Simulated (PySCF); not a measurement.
Core-level calculation of C$_{3}$H$_{2}$BF$_{3}$

The run: core-level calculation of C$_{3}$H$_{2}$BF$_{3}$. Method and program: delta-SCF UKS HF, pcX-2 on the ionised atom, pcseg-1 elsewhere, spin-free X2C (PySCF 2.14.0).

The run did not end well.

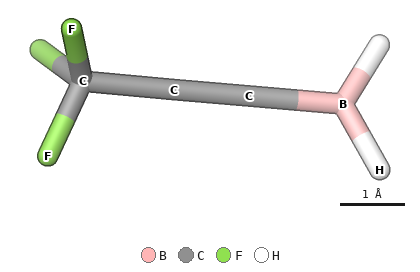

*The input geometry (stick view, seen at a tilt).*

Bond lengths as drawn: B–C 1.51 Å, B–H 1.20 to 1.21 Å, C–C 1.22 to 1.47 Å and C–F 1.33 Å.

### The input
```
{"job": {"kind": "xps", "xc": "HF"}, "charge": 0, "multiplicity": 1}
B      2.352367     0.272780    -0.090284
C      0.851543     0.096258    -0.024687
C     -0.357490    -0.048842     0.021277
C     -1.817201    -0.216896     0.063069
F     -2.162137    -1.397743     0.571261
F     -2.335217    -0.135984    -1.160508
F     -2.369083     0.732291     0.815613
H      3.069224    -0.504607     0.487591
H      2.815878     1.187987    -0.722325
```

The first line tells a small driver script what to run in PySCF; the rest is the geometry in Å.

Run on 1 CPU thread, shared host.

Launch command:
```bash
OMP_NUM_THREADS=1 python <driver script> task.json out
```

### Output
```
ground state, core basis on atom 0 (B), 139 functions
  cycle   1  E = -437.67220617  |g| = 9.59e-01
  cycle   2  E = -437.81823612  |g| = 5.93e-01
  cycle   3  E = -437.87995239  |g| = 1.03e-01
  cycle   4  E = -437.88279872  |g| = 4.39e-02
  cycle   5  E = -437.88337706  |g| = 1.03e-02
  cycle   6  E = -437.88341294  |g| = 3.02e-03
  cycle   7  E = -437.88342046  |g| = 1.13e-03
  cycle   8  E = -437.88342228  |g| = 6.14e-04
  cycle   9  E = -437.88342306  |g| = 2.67e-04
  E(ground) = -437.88342306 Eh
hole in B 1s of atom 0
  cycle   1  E = -430.22694404  |g| = 1.13e+00
[... 273 cycles left out ...]
  cycle   5  E = -437.94709639  |g| = 4.69e-04
  E(ground) = -437.94709639 Eh
hole in F 1s of atom 4
  cycle   1  E = -411.56652861  |g| = 2.56e+00
  cycle   2  E = -412.22410058  |g| = 1.16e+00
  cycle   3  E = -412.44798046  |g| = 9.70e-02
  cycle   4  E = -412.45039807  |g| = 3.82e-02
  cycle   5  E = -412.45094796  |g| = 1.35e-02
  cycle   6  E = -412.45107779  |g| = 5.31e-03
  cycle   7  E = -412.45109748  |g| = 2.14e-03
  cycle   8  E = -412.45110145  |g| = 8.21e-04
  cycle   9  E = -412.45110293  |g| = 4.97e-04
  E(ion) = -412.45110293 Eh   <S^2> = 0.7616   hole on atom = 1.000   binding energy = 693.781 eV
```

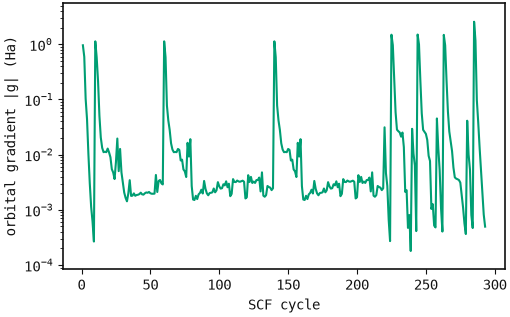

*Convergence of the self-consistent field: orbital gradient |g| against the SCF cycle.*

All cycles printed in the log are drawn one after another.

### What the run reported

```tsv
quantity	value
outcome	not converged
wall time	90 s
peak memory	0.54 GiB
```

### What went wrong

The run did not converge. At least one of its steps failed, so the values that rest on that step are not results. The core-hole state is spin-contaminated. Checks after the run noted: B1s on atom 0: valence filled by overlap, may be an excited ion; B1s on atom 0: not converged or hole moved.

Hardware used: one thread of Arm Neoverse N1. The machine was shared with other jobs.
